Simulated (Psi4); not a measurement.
Interaction calculation, with input and output: Si₂H₈ (part 1 of 2)

System: Si₂H₈, SMILES [SiH4].[SiH4].
Method: PBE0/3-21G, RKS (Psi4 1.11).

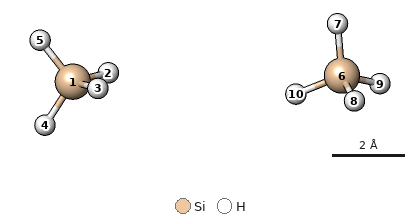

Fig. 1: The structure as given in the input (ball-and-stick view, seen at a tilt; atoms are numbered from 1 in the order of the input). Bond lengths as drawn: H–Si 1.48 Å.

Input (job.in):
```
memory 1600 MB

molecule dimer {
  0 1
  Si     0.000000     0.000000    -0.000100
  H      0.967600    -0.688400     0.890900
  H     -1.331000     0.044900     0.656000
  H     -0.105100    -0.740300    -1.282600
  H      0.468500     1.383800    -0.264200
  --
  0 1
  Si    -0.735040    -3.327910     6.737040
  H     -0.392450    -2.007920     7.323800
  H     -2.199390    -3.549690     6.839650
  H     -0.019350    -4.398580     7.475510
  H     -0.329250    -3.355040     5.309190
  symmetry c1
  no_reorient
  no_com
}

set basis 3-21G
set reference rks

result = energy('pbe0', bsse_type=['cp', 'nocp'])
print_variables()
```

Machine: 1 thread of AMD EPYC (Zen 5), 24 GiB of memory available, shared host.

Launch command:
```bash
psi4 -i job.in -o job.out -n 1
```

What the program printed:
```
Psi4 1.11 release

  //>>>>>>>>>>>>>>>>>>>>>>>>>>>>>>>>>>>//
  //   ManyBody Setup: N-Body Levels 2 //
  //<<<<<<<<<<<<<<<<<<<<<<<<<<<<<<<<<<<//

    Model chemistry "(auto)" (§A):          5
        Number of 1-body computations:      4 (nocp: 2, cp: 2, vmfc_compute: 0)
        Number of 2-body computations:      1 (nocp: 1, cp: 1, vmfc_compute: 0)

    -----------------------------------------------------------------------
                               Psi4 1.11 release

    h
    h
    h

    -----------------------------------------------------------------------

    Memory:     1.5 GiB
    Threads:    1
                ecpint, einsums, f̶o̶r̶t̶e̶, gauxc, gcp, g̶d̶m̶a̶, geometric, g̶p̶u̶_̶d̶f̶c̶c̶,
                i̶n̶t̶e̶g̶r̶a̶t̶o̶r̶x̶x̶, i̶p̶i̶, libefp, m̶d̶i̶, m̶p̶2̶d̶, m̶r̶c̶c̶, ooo,
                o̶p̶e̶n̶f̶e̶r̶m̶i̶o̶n̶p̶s̶i̶4̶, pcmsolver, p̶s̶i̶4̶f̶o̶c̶k̶c̶i̶, p̶s̶i̶x̶a̶s̶,
                p̶y̶e̶i̶n̶s̶u̶m̶s̶, r̶e̶s̶p̶, s̶i̶m̶i̶n̶t̶, s̶n̶s̶m̶p̶2̶,
                v̶2̶r̶d̶m̶_̶c̶a̶s̶s̶c̶f̶

   => Loading Basis Set <=

    Name: 3-21G
    Role: ORBITAL
    Keyword: BASIS

         ---------------------------------------------------------
                                   SCF
                              RKS Reference
                        1 Threads,   1525 MiB Core
         ---------------------------------------------------------

  ==> Geometry <==

    Molecular point group: c1
    Full point group: C1

    Geometry (in Bohr), charge = 0, multiplicity = 1:

       Center              X                  Y                   Z               Mass
    ------------   -----------------  -----------------  -----------------  -----------------
         SI           0.000000000000     0.000000000000    -0.000188972612    27.976926534650
         H            1.828498998993    -1.300887464765     1.683557005170     1.007825032230
         H           -2.515225472984     0.084848703033     1.239660338300     1.007825032230
         H           -0.198610215786    -1.398964250676    -2.423762728512     1.007825032230
         H            0.885336689777     2.615003012409    -0.499265642346     1.007825032230

  Running in c1 symmetry.

  Rotational constants: A =      2.84607  B =      2.84604  C =      2.84571 [cm^-1]
  Rotational constants: A =  85323.15224  B =  85321.99183  C =  85312.19847 [MHz]
  Nuclear repulsion =   21.270588269772599

  Charge       = 0
  Multiplicity = 1
  Electrons    = 18
  Nalpha       = 9
  Nbeta        = 9

  ==> Algorithm <==

  SCF Algorithm Type is DF.
  DIIS enabled.
  MOM disabled.
  Fractional occupation disabled.
  Guess Type is SAD.
  Energy threshold   = 1.00e-06
  Density threshold  = 1.00e-06
  Integral threshold = 1.00e-12

  ==> Primary Basis <==

  Basis Set: 3-21G
    Blend: 3-21G
    Number of shells: 15
    Number of basis functions: 21
    Number of Cartesian functions: 21
    Spherical Harmonics?: false
    Max angular momentum: 1

  ==> DFT Potential <==

   => LibXC <=

    Version 7.1.2

   => Composite Functional: PBE0 <=

    PBE0 Hyb-GGA Exchange-Correlation Functional

    Deriv               =              1
    GGA                 =           TRUE
    Meta                =          FALSE

    Exchange Hybrid     =           TRUE
    MP2 Hybrid          =          FALSE

   => Exchange Functionals <=

    0.7500   Perdew, Burke & Ernzerhof

   => Exact (HF) Exchange <=

    0.2500               HF

   => Correlation Functionals <=

    1.0000   Perdew, Burke & Ernzerhof

   => LibXC Density Thresholds  <==

    XC_HYB_GGA_XC_PBEH:  1.00E-15

   => Molecular Quadrature <=

    Radial Scheme          =       TREUTLER
    Pruning Scheme         =           NONE
    Nuclear Scheme         =       TREUTLER

    Blocking Scheme        =         OCTREE
    BS radius alpha        =              1
    Pruning alpha          =              1
    Radial Points          =             75
    Spherical Points       =            302
    Total Points           =         109145
    Total Blocks           =            869
    Max Points             =            256
    Max Functions          =             21
    Weights Tolerance      =       1.00E-15

   => Loading Basis Set <=

    Name: (3-21G AUX)
    Role: JKFIT
    Keyword: DF_BASIS_SCF

  ==> Integral Setup <==

  DFHelper Memory: AOs need 0.001 GiB; user supplied 1.056 GiB.
  SCF_SUBTYPE=INCORE selected. In-core MEM_DF algorithm will be used.
  Using in-core AOs.

  ==> MemDFJK: Density-Fitted J/K Matrices <==

    J tasked:                   Yes
    K tasked:                   Yes
    wK tasked:                   No
    Memory [MiB]:              1081
    Algorithm:                 Core
    Schwarz Cutoff:           1E-12
    Mask sparsity (%):       0.0000
    Fitting Condition:        1E-10

   => Auxiliary Basis Set <=

  Basis Set: (3-21G AUX)
    Blend: DEF2-UNIVERSAL-JKFIT
    Number of shells: 62
    Number of basis functions: 235
    Number of Cartesian functions: 235
    Spherical Harmonics?: false
    Max angular momentum: 4

  Cached 100.0% of DFT collocation blocks in 0.062 [GiB].

  Minimum eigenvalue in the overlap matrix is 2.9163568941E-02.
  Reciprocal condition number of the overlap matrix is 8.4350594227E-03.
    Using symmetric orthogonalization.

  ==> Pre-Iterations <==

  SCF Guess: Superposition of Atomic Densities via on-the-fly atomic UHF (no occupation information).

   -------------------------
    Irrep   Nso     Nmo
   -------------------------
     A         21      21
   -------------------------
    Total      21      21
   -------------------------

  ==> Iterations <==

                           Total Energy        Delta E     RMS |[F,P]|

   @DF-RKS iter SAD:  -289.80764175994858   -2.89808e+02   0.00000e+00
   @DF-RKS iter   1:  -290.17428158821440   -3.66640e-01   6.80654e-03 DIIS/ADIIS
   @DF-RKS iter   2:  -290.18457110618431   -1.02895e-02   4.09758e-03 DIIS/ADIIS
   @DF-RKS iter   3:  -290.18992835517992   -5.35725e-03   1.61572e-04 DIIS/ADIIS
   @DF-RKS iter   4:  -290.18993809043940   -9.73526e-06   1.12340e-05 DIIS
   @DF-RKS iter   5:  -290.18993813350613   -4.30667e-08   5.02350e-07 DIIS
  Energy and wave function converged.

  ==> Post-Iterations <==

   Electrons on quadrature grid:
      Ntotal   =   18.0000004517 ; deviation = 4.517e-07

    Orbital Energies [Eh]
    ---------------------

    Doubly Occupied:

       1A    -65.766269     2A     -5.294276     3A     -3.625604
       4A     -3.625604     5A     -3.625604     6A     -0.571720
       7A     -0.366169     8A     -0.366151     9A     -0.366134

    Virtual:

      10A      0.070812    11A      0.070835    12A      0.070851
      13A      0.154021    14A      0.328601    15A      0.328605
      16A      0.328612    17A      0.331272    18A      1.094867
      19A      1.105693    20A      1.105697    21A      1.105706

    Final Occupation by Irrep:
              A
    DOCC [     9 ]
    NA   [     9 ]
    NB   [     9 ]

  @DF-RKS Final Energy:  -290.18993813350613

   => Energetics <=

    Nuclear Repulsion Energy =             21.2705882697725990
    One-Electron Energy =                -443.8369029465059157
    Two-Electron Energy =                 149.1308094702056621
    DFT Exchange-Correlation Energy =     -16.7544329269784562
    Empirical Dispersion Energy =           0.0000000000000000
    VV10 Nonlocal Energy =                  0.0000000000000000
    Total Energy =                       -290.1899381335060752

Computation Completed

Properties will be evaluated at   0.000000,   0.000000,   0.000000 [a0]

Properties computed using the SCF density matrix

 Multipole Moments:

 ------------------------------------------------------------------------------------
     Multipole            Electronic (a.u.)      Nuclear  (a.u.)        Total (a.u.)
 ------------------------------------------------------------------------------------

 L = 1.  Multiply by 2.5417464519 to convert [e a0] to [Debye]
 Dipole X            :         -0.0000022           -0.0000000           -0.0000022
 Dipole Y            :         -0.0000072            0.0000000           -0.0000072
 Dipole Z            :          0.0022678           -0.0024566           -0.0001888
 Magnitude           :                                                    0.0001890

 ------------------------------------------------------------------------------------

	total time  =          1 seconds =       0.02 minutes

    Psi4 run time: 0:00:00.88

    -----------------------------------------------------------------------
                               Psi4 1.11 release

    h
    h
    h

    -----------------------------------------------------------------------

    Memory:     1.5 GiB
    Threads:    1
                ecpint, einsums, f̶o̶r̶t̶e̶, gauxc, gcp, g̶d̶m̶a̶, geometric, g̶p̶u̶_̶d̶f̶c̶c̶,
                i̶n̶t̶e̶g̶r̶a̶t̶o̶r̶x̶x̶, i̶p̶i̶, libefp, m̶d̶i̶, m̶p̶2̶d̶, m̶r̶c̶c̶, ooo,
                o̶p̶e̶n̶f̶e̶r̶m̶i̶o̶n̶p̶s̶i̶4̶, pcmsolver, p̶s̶i̶4̶f̶o̶c̶k̶c̶i̶, p̶s̶i̶x̶a̶s̶,
                p̶y̶e̶i̶n̶s̶u̶m̶s̶, r̶e̶s̶p̶, s̶i̶m̶i̶n̶t̶, s̶n̶s̶m̶p̶2̶,
                v̶2̶r̶d̶m̶_̶c̶a̶s̶s̶c̶f̶

  ==> Geometry <==

    Molecular point group: c1
    Full point group: C1

    Geometry (in Bohr), charge = 0, multiplicity = 1:

       Center              X                  Y                   Z               Mass
    ------------   -----------------  -----------------  -----------------  -----------------
         SI          -1.389024291257    -6.288838470172    12.731160496254    27.976926534650
         H           -0.741623017936    -3.794418881829    13.839976197628     1.007825032230
         H           -4.156244743071    -6.707941930276    12.925065293988     1.007825032230
         H           -0.036566200528    -8.312111540916    14.126666548121     1.007825032230
         H           -0.622192326807    -6.340106739956    10.032915048019     1.007825032230

  Running in c1 symmetry.

  Rotational constants: A =      2.84607  B =      0.00921  C =      0.00921 [cm^-1]
  Rotational constants: A =  85323.10245  B =    276.09023  C =    276.09013 [MHz]
  Nuclear repulsion =   21.270591808851599

  Charge       = 0
  Multiplicity = 1
  Electrons    = 18
  Nalpha       = 9
  Nbeta        = 9

   => Molecular Quadrature <=

    Radial Scheme          =       TREUTLER
    Pruning Scheme         =           NONE
    Nuclear Scheme         =       TREUTLER

    Blocking Scheme        =         OCTREE
    BS radius alpha        =              1
    Pruning alpha          =              1
    Radial Points          =             75
    Spherical Points       =            302
    Total Points           =         109144
    Total Blocks           =            876
    Max Points             =            256
    Max Functions          =             21
    Weights Tolerance      =       1.00E-15

   => Auxiliary Basis Set <=

  Basis Set: (3-21G AUX)
    Blend: DEF2-UNIVERSAL-JKFIT
    Number of shells: 62
    Number of basis functions: 235
    Number of Cartesian functions: 235
    Spherical Harmonics?: false
    Max angular momentum: 4

  Cached 100.0% of DFT collocation blocks in 0.062 [GiB].

  Minimum eigenvalue in the overlap matrix is 2.9163554100E-02.
  Reciprocal condition number of the overlap matrix is 8.4350538960E-03.
    Using symmetric orthogonalization.

  ==> Iterations <==

                           Total Energy        Delta E     RMS |[F,P]|

   @DF-RKS iter SAD:  -289.80764172278822   -2.89808e+02   0.00000e+00
   @DF-RKS iter   1:  -290.17428108361531   -3.66639e-01   6.80654e-03 DIIS/ADIIS
   @DF-RKS iter   2:  -290.18457062603534   -1.02895e-02   4.09758e-03 DIIS/ADIIS
   @DF-RKS iter   3:  -290.18992789086616   -5.35726e-03   1.61571e-04 DIIS/ADIIS
   @DF-RKS iter   4:  -290.18993762609040   -9.73522e-06   1.12340e-05 DIIS
   @DF-RKS iter   5:  -290.18993766915713   -4.30667e-08   5.02360e-07 DIIS
  Energy and wave function converged.

  ==> Post-Iterations <==

   Electrons on quadrature grid:
      Ntotal   =   17.9999993691 ; deviation = -6.309e-07

    Final Occupation by Irrep:
              A
    DOCC [     9 ]
    NA   [     9 ]
    NB   [     9 ]

  @DF-RKS Final Energy:  -290.18993766915713

   => Energetics <=

    Nuclear Repulsion Energy =             21.2705918088515986
    One-Electron Energy =                -443.8369112144230257
    Two-Electron Energy =                 149.1308142417807971
    DFT Exchange-Correlation Energy =     -16.7544325053664984
    Empirical Dispersion Energy =           0.0000000000000000
    VV10 Nonlocal Energy =                  0.0000000000000000
    Total Energy =                       -290.1899376691571319

Computation Completed

Properties will be evaluated at   0.000000,   0.000000,   0.000000 [a0]

Properties computed using the SCF density matrix

 Multipole Moments:

 ------------------------------------------------------------------------------------
     Multipole            Electronic (a.u.)      Nuclear  (a.u.)        Total (a.u.)
 ------------------------------------------------------------------------------------

 L = 1.  Multiply by 2.5417464519 to convert [e a0] to [Debye]
 Dipole X            :         25.0030723          -25.0029664            0.0001059
 Dipole Y            :        113.1981593         -113.1983177           -0.0001584
 Dipole Z            :       -229.1608558          229.1608700            0.0000142
 Magnitude           :                                                    0.0001910

 ------------------------------------------------------------------------------------

	total time  =          1 seconds =       0.02 minutes

    Psi4 run time: 0:00:00.68

    -----------------------------------------------------------------------
                               Psi4 1.11 release

    h
    h
    h

    -----------------------------------------------------------------------

    Memory:     1.5 GiB
    Threads:    1
                ecpint, einsums, f̶o̶r̶t̶e̶, gauxc, gcp, g̶d̶m̶a̶, geometric, g̶p̶u̶_̶d̶f̶c̶c̶,
                i̶n̶t̶e̶g̶r̶a̶t̶o̶r̶x̶x̶, i̶p̶i̶, libefp, m̶d̶i̶, m̶p̶2̶d̶, m̶r̶c̶c̶, ooo,
                o̶p̶e̶n̶f̶e̶r̶m̶i̶o̶n̶p̶s̶i̶4̶, pcmsolver, p̶s̶i̶4̶f̶o̶c̶k̶c̶i̶, p̶s̶i̶x̶a̶s̶,
                p̶y̶e̶i̶n̶s̶u̶m̶s̶, r̶e̶s̶p̶, s̶i̶m̶i̶n̶t̶, s̶n̶s̶m̶p̶2̶,
                v̶2̶r̶d̶m̶_̶c̶a̶s̶s̶c̶f̶

  ==> Geometry <==

    Molecular point group: c1
    Full point group: C1

    Geometry (in Bohr), charge = 0, multiplicity = 1:
```

Run time: the Psi4 run behind this (10 atoms in its input) took 8.1 s of wall time on one thread of AMD EPYC 9B45 (Zen 5). The machine was shared with other jobs.
